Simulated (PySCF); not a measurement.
# C3H3N: the cost of one run

The runs use PySCF 2.14.0, with density-fitted response routines of our own; the level of theory stands in each step. All values are computed, except where a source is named. Atoms count from 0, in the outputs and in this text.

## 1. The starting structure

7 atoms, charge 0, multiplicity 1; geometry from: MMFF94s. The atoms were then displaced at random by about 0.03 Å, so the start is not that level's minimum.

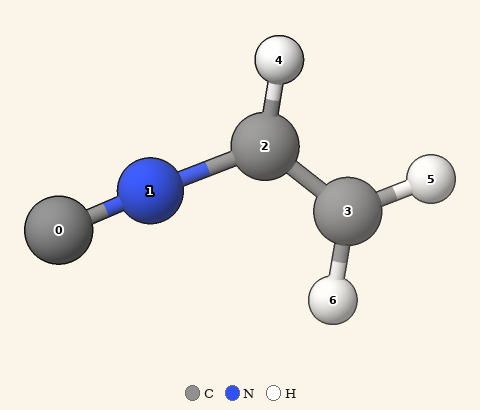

As it starts; carbon grey, nitrogen blue, hydrogen white, atoms numbered; sticks join atoms by distance.

## 2. Geometry optimisation at PBE0-D3(BJ)/def2-SVP

What the job is given:

```
{"job": {"xc": "PBE0", "basis": "def2-SVP", "d3": "d3bj", "grid": 1, "shake": 0.03, "kind": "geom"}, "charge": 0, "multiplicity": 1}
C      0.337590    -0.364580     2.529040
N      0.192030     0.040640     1.392640
C      0.067830     0.488680    -0.024130
C     -0.127430    -0.352460    -0.973360
H      0.356360     1.510020    -0.253200
H     -0.300050    -0.023910    -2.004180
H     -0.434490    -1.400390    -0.735340
```

Run with:

```
> OMP_NUM_THREADS=1 python probes_run.py task.json out
```

One launch serves the whole session: the jobs run in the order shown.

**Question.** How long does this first job take on 1 thread of Arm Neoverse V1, shared host, and how much memory does it need?

About 11 s, with a peak of 0.3 GiB.
